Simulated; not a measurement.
# Short-range order in amorphous 72Al₂O₃–28Y₂O₃ (mol %)

Amorphous 72Al₂O₃–28Y₂O₃ (mol %) at 3.69 g/cm³. 90 atoms were held at 5000 K as a melt, then quenched to 300 K at 20 K/ps, with the pair potential of Pedone and co-workers (2006); then Y took the place of Er. After that cell and atoms were relaxed with r²SCAN. g(r) compares the number of pairs at each distance with that of a uniform spread of atoms; distances are smeared by 0.05 Å.

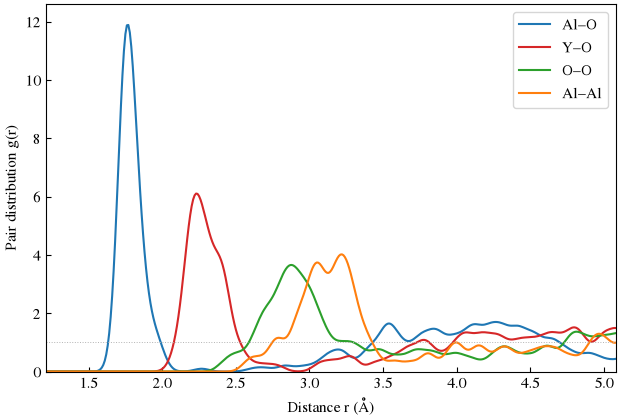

The Al–O bonds average 1.80 Å, with a spread of 0.08 Å. Any cutoff between 2.27 and 2.60 Å counts the same neighbours: 4.27 for each Al atom on average. The Y–O bonds average 2.32 Å, with a spread of 0.14 Å. Any cutoff between 2.79 and 3.05 Å counts the same neighbours: 6.10 for each Y atom on average. The curves end at 5.1 Å, half the width of the periodic box.

Unless a measurement is named, the values are calculated.

Measured cost: 4.8 min on 4 threads of Intel Xeon 6975P-C (Granite Rapids), shared host (cell relaxation, r2SCAN, Y5Al13O27, 90 atoms, k-mesh 1×1×1, cutoff 500 eV).
